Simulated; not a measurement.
Input

```
crystal:
  periodic: [false, false, false]
  atoms:
    - {symbol: C, position_ang: [-0.169278, 1.067536, 0.744084]}
    - {symbol: C, position_ang: [-0.173437, -1.574585, -1.139625]}
    - {symbol: Ga, position_ang: [-0.720877, -2.367469, -2.903458]}
    - {symbol: Si, position_ang: [-0.539384, 0.059836, -0.785148]}
    - {symbol: H, position_ang: [-1.097788, 1.446368, 1.190794]}
    - {symbol: H, position_ang: [0.358057, 0.462688, 1.489657]}
    - {symbol: H, position_ang: [0.452616, 1.936460, 0.492130]}
    - {symbol: H, position_ang: [0.360257, -2.172940, -0.390403]}
    - {symbol: H, position_ang: [-1.264361, 0.861766, -1.813295]}
basis:
  gaussian:
    orbitals: def2-TZVPD
output:
  forces: true
  orbitals: {seedname: orbitals}
hamiltonian:
  xc: pbe0
```

Command:

```sh
dft run input.yaml --threads 2 --pin off --max-ram 4350MiB --events-out events.jsonl --progress --plain --runs-dir runs
```

Geometry: PBE0-D3(BJ)/pcseg-1.

The calculation used isolated molecule in a Gaussian basis; Kohn-Sham density functional theory, functional PBE0.

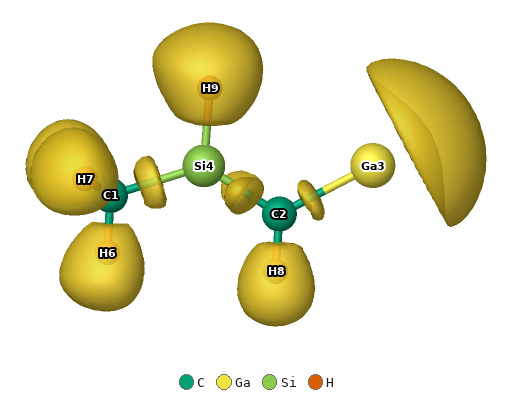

C2H5GaSi. Isosurface of the ELF at 0.85 (yellow), seen at a tilt. Core shells and regions of very low density are left out.

**Where are the electrons localised?**

The surface consists of two regions between bonded C–Si atoms (shared pairs), five regions around hydrogen nuclei, one lobe of the valence shell of C pointing towards Ga (polar bonds) and one lobe on Ga, pointing away from the bonds (lone pairs). Profiles from the grid: C–Si (1.71 Å): the ELF peaks at about 0.90 between the atoms (localised, covalent bonding). C–Ga (2.01 Å): the ELF peaks at about 0.90 in the valence shell of C, 0.7 Å from its nucleus, and is about 0.50 at the midpoint.

Run time: the run behind this (9 atoms in its input) took 7.2 s on 2 threads of Arm Neoverse V2. The host was shared, and the program was a development build.
